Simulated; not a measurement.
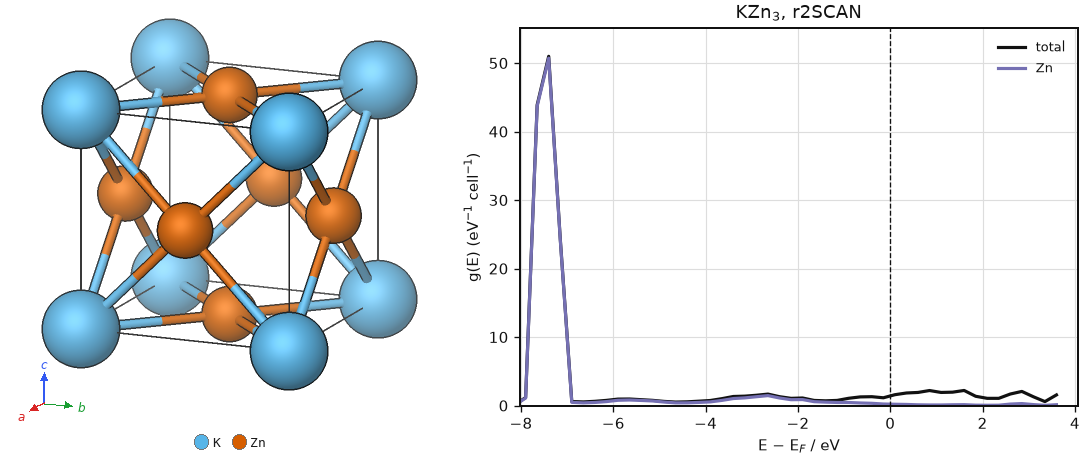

Density of states, beside the structure. Energies are counted from the Fermi level. The partial curves are projected on Löwdin-orthogonalised atomic shells; they sum to less than the total at higher energies, where shells without a projector contribute.

Structure: KZn₃, space group Pm-3m, 4 atoms in the cell, a structure borrowed from another compound; a = 4.29 Å, b = 4.29 Å, c = 4.29 Å, α = 90.00°, β = 90.00°, γ = 90.00°.

Level of theory: DFT with r2SCAN, PAW plane waves, no spin polarisation, 8×8×8 k mesh, 500 eV cutoff, Fermi-Dirac smearing of 0.022 eV.

Question: Metal or insulator, and how many states lie at the Fermi level?

Answer: It is a metal. The density of states at the Fermi level is about 1.4 per eV and cell (mean within 0.25 eV), or 0.34 per atom.

Question: Where is the tallest peak in the window, and which states make it?

Answer: The tallest peak in the window is at −7.4 eV; by projected weight it is Zn almost alone.

The structure was built from a prototype or by substitution, so it need not be a known phase. The cell is at 6 GPa in this functional.

The run behind this (4 atoms in its input) needed 25 s (wall time) on one thread (processor not recorded). The program was a development build.
